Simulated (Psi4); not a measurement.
## Field calculation of HgF2

HgF2, SMILES [F][Hg][F], computed with CCSD/LANL2DZ, RHF, core potentials LANL2DZ, in an applied electric field (Psi4 1.11).

The geometry comes from this level: GFN2-xTB.

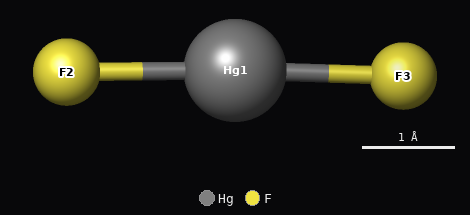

Fig. 1: The input geometry (ball-and-stick view, seen on its broad side; atoms are numbered from 1 in the order of the input). Sticks mark near contacts.

**Input (job.py)**
```python
import psi4

psi4.set_memory(1600000000)
psi4.set_num_threads(1)
psi4.set_output_file('psi4.out', False)

mol = psi4.geometry("""
0 1
Hg    -0.022860    -0.013130    -0.000670
F     -0.006300    -0.015450     1.845330
F      0.029160     0.028590    -1.844660
units angstrom
symmetry c1
no_reorient
no_com
""")

options = {'scf_type': 'df', 'num_frozen_docc': 0, 'cc_type': 'df', 'perturb_h': True, 'perturb_with': 'dipole', 'perturb_dipole': [0.0, 0.02, 0.0], 'level_shift': 5.0, 'maxiter': 50}
psi4.set_options(options)

energy_value, wavefunction = psi4.energy('ccsd/LANL2DZ', molecule=mol, return_wfn=True)
print(f'ccsd/LANL2DZ energy: {energy_value:.10f} Eh')
for k, v in sorted(psi4.core.scalar_variables().items()):
    print(f'{k:45s} {v:18.10f}')
```

Run on 1 thread of INTEL XEON PLATINUM @ 2.30GHz (Emerald Rapids), 24 GiB of memory available, shared host.

Run as:
```bash
python job.py
```

**What the program printed**
```
Psi4 1.11 release

    For method 'CCSD', SCF Algorithm Type (re)set to DISK_DF.

   => Loading Basis Set <=

    Name: LANL2DZ
    Role: ORBITAL
    Keyword: BASIS

    !!!  WARNING: ECP capability is in beta. Please check occupations closely.  !!!

         ---------------------------------------------------------
                                   SCF
                              RHF Reference
                        1 Threads,   1525 MiB Core
         ---------------------------------------------------------

  ==> Geometry <==

    Molecular point group: c1
    Full point group: C1

    Geometry (in Angstrom), charge = 0, multiplicity = 1:

       Center              X                  Y                   Z               Mass
    ------------   -----------------  -----------------  -----------------  -----------------
         HG          -0.022860000000    -0.013130000000    -0.000670000000   201.970643400000
         F           -0.006300000000    -0.015450000000     1.845330000000    18.998403162730
         F            0.029160000000     0.028590000000    -1.844660000000    18.998403162730

  Running in c1 symmetry.

  Rotational constants: A =    114.64207  B =      0.13030  C =      0.13016 [cm^-1]
  Rotational constants: A = 3436882.78629  B =   3906.40888  C =   3901.97385 [MHz]
  Nuclear repulsion =   73.544392584829509

  Charge       = 0
  Multiplicity = 1
  Electrons    = 30
  Nalpha       = 15
  Nbeta        = 15

  ==> Algorithm <==

  SCF Algorithm Type is DISK_DF.
  DIIS enabled.
  MOM disabled.
  Fractional occupation disabled.
  Guess Type is SAD.
  Energy threshold   = 1.00e-08
  Density threshold  = 1.00e-08
  Integral threshold = 1.00e-12

  ==> Primary Basis <==

  Basis Set: LANL2DZ
    Blend: LANL2DZ
    Number of shells: 16
    Number of basis functions: 38
    Number of Cartesian functions: 38
    Spherical Harmonics?: false
    Max angular momentum: 2

  Core potential: LANL2DZ
    Number of shells: 5
    Number of ECP primitives: 29
    Number of ECP core electrons: 68
    Max angular momentum: 4

   => Loading Basis Set <=

    Name: (LANL2DZ AUX)
    Role: JKFIT
    Keyword: DF_BASIS_SCF

  ==> Integral Setup <==

  ==> DiskDFJK: Density-Fitted J/K Matrices <==

    J tasked:                  Yes
    K tasked:                  Yes
    wK tasked:                  No
    Integrals threads:           1
    Memory [MiB]:             1144
    Algorithm:                Core
    Integral Cache:           SAVE
    Schwarz Cutoff:          1E-12
    Fitting Condition:       1E-10

   => Auxiliary Basis Set <=

  Basis Set: (LANL2DZ AUX)
    Blend: DEF2-UNIVERSAL-JKFIT
    Number of shells: 101
    Number of basis functions: 551
    Number of Cartesian functions: 551
    Spherical Harmonics?: false
    Max angular momentum: 6

  Perturbing V by 0.020000 mu(y).
  Minimum eigenvalue in the overlap matrix is 1.6346120424E-02.
  Reciprocal condition number of the overlap matrix is 3.5853202366E-03.
    Using symmetric orthogonalization.

  ==> Pre-Iterations <==

  SCF Guess: Superposition of Atomic Densities via on-the-fly atomic UHF (no occupation information).

   -------------------------
    Irrep   Nso     Nmo
   -------------------------
     A         38      38
   -------------------------
    Total      38      38
   -------------------------

  ==> Iterations <==

                           Total Energy        Delta E     RMS |[F,P]|

   @DF-RHF iter SAD:  -239.13378021766232   -2.39134e+02   0.00000e+00
   @DF-RHF iter   1:  -240.11456161122172   -9.80781e-01   1.44142e-02 DIIS/ADIIS/SHIFT
   @DF-RHF iter   2:  -240.18609924560735   -7.15376e-02   8.70391e-03 DIIS/ADIIS
   @DF-RHF iter   3:  -240.25113471841192   -6.50355e-02   2.67535e-03 DIIS/ADIIS
   @DF-RHF iter   4:  -240.25705211349049   -5.91740e-03   5.42346e-04 DIIS/ADIIS
   @DF-RHF iter   5:  -240.25796725540587   -9.15142e-04   1.06577e-04 DIIS/ADIIS
   @DF-RHF iter   6:  -240.25799794760019   -3.06922e-05   2.29613e-05 DIIS
   @DF-RHF iter   7:  -240.25799891587178   -9.68272e-07   9.58501e-06 DIIS
   @DF-RHF iter   8:  -240.25799900621439   -9.03426e-08   2.88968e-06 DIIS
   @DF-RHF iter   9:  -240.25799901647790   -1.02635e-08   7.40124e-07 DIIS
   @DF-RHF iter  10:  -240.25799901714677   -6.68877e-10   1.29122e-07 DIIS
   @DF-RHF iter  11:  -240.25799901717909   -3.23155e-11   4.05529e-08 DIIS
   @DF-RHF iter  12:  -240.25799901718293   -3.83693e-12   5.96991e-09 DIIS
  Energy and wave function converged.

  ==> Post-Iterations <==

    Orbital Energies [Eh]
    ---------------------

    Doubly Occupied:

       1A    -26.244531     2A    -26.243510     3A     -1.542403
       4A     -1.516669     5A     -0.802190     6A     -0.777320
       7A     -0.777294     8A     -0.718189     9A     -0.718189
      10A     -0.614976    11A     -0.614774    12A     -0.590869
      13A     -0.559263    14A     -0.558017    15A     -0.529091

    Virtual:

      16A      0.034642    17A      0.053503    18A      0.089132
      19A      0.141910    20A      0.269863    21A      0.272659
      22A      0.480882    23A      0.597762    24A      0.597763
      25A      0.650643    26A      0.699605    27A      0.700536
      28A      0.939698    29A      1.149387    30A      1.168889
      31A      1.169986    32A      1.261092    33A      1.261909
      34A      1.310078    35A      1.914095    36A      2.174685
      37A      2.846405    38A      7.054803

    Final Occupation by Irrep:
              A
    DOCC [    15 ]
    NA   [    15 ]
    NB   [    15 ]

  @DF-RHF Final Energy:  -240.25799901718293

   => Energetics <=

    Nuclear Repulsion Energy =             73.5443925848295095
    One-Electron Energy =                -501.9902144498432790
    Two-Electron Energy =                 188.1878228478308586
    Total Energy =                       -240.2579990171829252

Computation Completed

Properties will be evaluated at   0.000000,   0.000000,   0.000000 [a0]

Properties computed using the SCF density matrix

 Multipole Moments:

 ------------------------------------------------------------------------------------
     Multipole            Electronic (a.u.)      Nuclear  (a.u.)        Total (a.u.)
 ------------------------------------------------------------------------------------

 L = 1.  Multiply by 2.5417464519 to convert [e a0] to [Debye]
 Dipole X            :          0.0636013           -0.1295974           -0.0659962
 Dipole Y            :         -0.3020862           -0.0742662           -0.3763525
 Dipole Z            :          0.0023748           -0.0037983           -0.0014235
 Magnitude           :                                                    0.3820978

 ------------------------------------------------------------------------------------

	total time  =          0 seconds =       0.00 minutes
  Constructing Basis Sets for FNOCC...

   => Loading Basis Set <=

    Name: (LANL2DZ AUX)
    Role: JKFIT
    Keyword: DF_BASIS_SCF

   => Loading Basis Set <=

    Name: (LANL2DZ AUX)
    Role: RIFIT
    Keyword: DF_BASIS_CC

        *******************************************************
        *                                                     *
        *                       DF-CCSD                       *
        *                 Density-fitted CCSD                 *
        *                                                     *
        *                                                     *
        *******************************************************

  ==> 3-index integrals <==

 => Primary Basis Set <=

  Basis Set: LANL2DZ
    Blend: LANL2DZ
    Number of shells: 16
    Number of basis functions: 38
    Number of Cartesian functions: 38
    Spherical Harmonics?: false
    Max angular momentum: 2

  Core potential: LANL2DZ
    Number of shells: 5
    Number of ECP primitives: 29
    Number of ECP core electrons: 68
    Max angular momentum: 4

 => Auxiliary Basis Set <=

  Basis Set: (LANL2DZ AUX)
    Blend: DEF2-QZVPP-RI
    Number of shells: 112
    Number of basis functions: 534
    Number of Cartesian functions: 773
    Spherical Harmonics?: true
    Max angular momentum: 6

  DFTensor Memory: Qso construction needs 0.014 GiB; user supplied 1.416 GiB.
    Number of auxiliary functions:         534

  ==> Memory <==

        Total memory available:              1.490 [GiB]
        CCSD memory requirements:            0.014 [GiB]
            3-index integrals:               0.005 [GiB]
            CCSD intermediates:              0.009 [GiB]

  ==> Input parameters <==

        Freeze core orbitals?                  no
        Use frozen natural orbitals?           no
        r_convergence:                  1.000e-07
        e_convergence:                  1.000e-06
        Number of DIIS vectors:                 8
        Number of frozen core orbitals:         0
        Number of active occupied orbitals:    15
        Number of active virtual orbitals:     23
        Number of frozen virtual orbitals:      0

  Begin singles and doubles coupled cluster iterations

   Iter  DIIS          Energy       d(Energy)          |d(T)|     time
      0   0 1   -0.3305675673   -0.3305675673    0.2826123586        0
      1   1 1   -0.3140652602    0.0165023071    0.0894716611        0
      2   2 1   -0.3292281931   -0.0151629329    0.0336905201        0
      3   3 1   -0.3303843292   -0.0011561361    0.0199476417        0
      4   4 1   -0.3305224862   -0.0001381570    0.0046780614        0
      5   5 1   -0.3304081424    0.0001143438    0.0016028527        0
      6   6 1   -0.3303831243    0.0000250181    0.0005514394        0
      7   7 1   -0.3303714991    0.0000116252    0.0002085162        0
      8   8 1   -0.3303703284    0.0000011707    0.0000650585        0
      9   8 2   -0.3303723715   -0.0000020430    0.0000243820        0
     10   8 3   -0.3303722871    0.0000000844    0.0000082367        0
     11   8 4   -0.3303723351   -0.0000000480    0.0000021981        0
     12   8 5   -0.3303723036    0.0000000314    0.0000007085        0
     13   8 6   -0.3303722999    0.0000000038    0.0000003145        0
     14   8 7   -0.3303722987    0.0000000012    0.0000001210        0
     15   8 8   -0.3303723015   -0.0000000028    0.0000000522        0

  CCSD iterations converged!

        T1 diagnostic:                        0.018280019428
        D1 diagnostic:                        0.075951774636

        OS MP2 correlation energy:           -0.238573604138
        SS MP2 correlation energy:           -0.091993963116
        MP2 correlation energy:              -0.330567567254
      * MP2 total energy:                  -240.588566584437

        OS CCSD correlation energy:          -0.253799485430
        SS CCSD correlation energy:          -0.076572816071
        CCSD correlation energy:             -0.330372301501
      * CCSD total energy:                 -240.588371318684

  Total time for CCSD iterations:       0.60 s (user)
                                        0.14 s (system)
                                           0 s (total)

  Time per iteration:                   0.04 s (user)
                                        0.01 s (system)
                                        0.00 s (total)

	total time  =          1 seconds =       0.02 minutes

	total time  =          1 seconds =       0.02 minutes
```

**Standard output**
```
ccsd/LANL2DZ energy: -240.5883713187 Eh
CC D1 DIAGNOSTIC                                    0.0759517746
CC T1 DIAGNOSTIC                                    0.0182800194
CCSD CORRELATION ENERGY                            -0.3303723015
CCSD DOUBLES ENERGY                                -0.3303723015
CCSD ITERATIONS                                    16.0000000000
CCSD OPPOSITE-SPIN CORRELATION ENERGY              -0.2537994854
CCSD SAME-SPIN CORRELATION ENERGY                  -0.0765728161
CCSD SINGLES ENERGY                                 0.0000000000
CCSD TOTAL ENERGY                                -240.5883713187
CURRENT CORRELATION ENERGY                         -0.3303723015
CURRENT ENERGY                                   -240.5883713187
CURRENT REFERENCE ENERGY                         -240.2579990172
DD SOLVATION ENERGY                                 0.0000000000
HF KINETIC ENERGY                                 228.0792134185
HF POTENTIAL ENERGY                              -468.3372124357
HF TOTAL ENERGY                                  -240.2579990172
HF VIRIAL RATIO                                     2.0533971747
MP2 CORRELATION ENERGY                             -0.3305675673
MP2 DOUBLES ENERGY                                 -0.3305675673
MP2 OPPOSITE-SPIN CORRELATION ENERGY               -0.2385736041
MP2 SAME-SPIN CORRELATION ENERGY                   -0.0919939631
MP2 SINGLES ENERGY                                  0.0000000000
MP2 TOTAL ENERGY                                 -240.5885665844
NAUX (CC)                                         534.0000000000
NAUX (SCF)                                        551.0000000000
NUCLEAR REPULSION ENERGY                           73.5443925848
ONE-ELECTRON ENERGY                              -501.9902144498
PCM POLARIZATION ENERGY                             0.0000000000
PE ENERGY                                           0.0000000000
SCF ITERATION ENERGY                             -240.2579990172
SCF ITERATIONS                                     12.0000000000
SCF TOTAL ENERGY                                 -240.2579990172
TWO-ELECTRON ENERGY                               188.1878228478
```

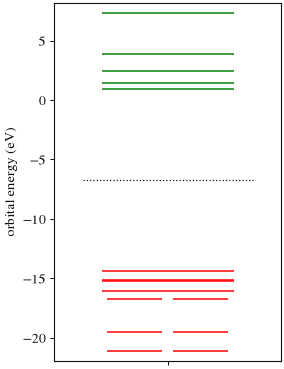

Fig. 2: Orbital energies near the frontier (SCF reference); the dotted line parts filled from empty levels, and levels within 0.02 eV of each other stand side by side. Highest filled −14.40 eV, lowest empty 0.94 eV, 15.34 eV apart.

**Key numbers**

- outcome: converged
- total energy: −240.588371 hartree
- SCF energy: −240.257999 hartree
- MP2 energy: −240.588567 hartree
- CCSD energy: −240.588371 hartree
- correlation energy: −0.330372 hartree
- basis functions: 38
- T1 diagnostic: 0.018
- HOMO of the SCF reference: −14.40 eV
- LUMO of the SCF reference: 0.94 eV
- wall time: 2.6 s
- peak memory: 0.23 GiB

**Notes**

Settings chosen away from the usual ones: level_shift set to 5.0.
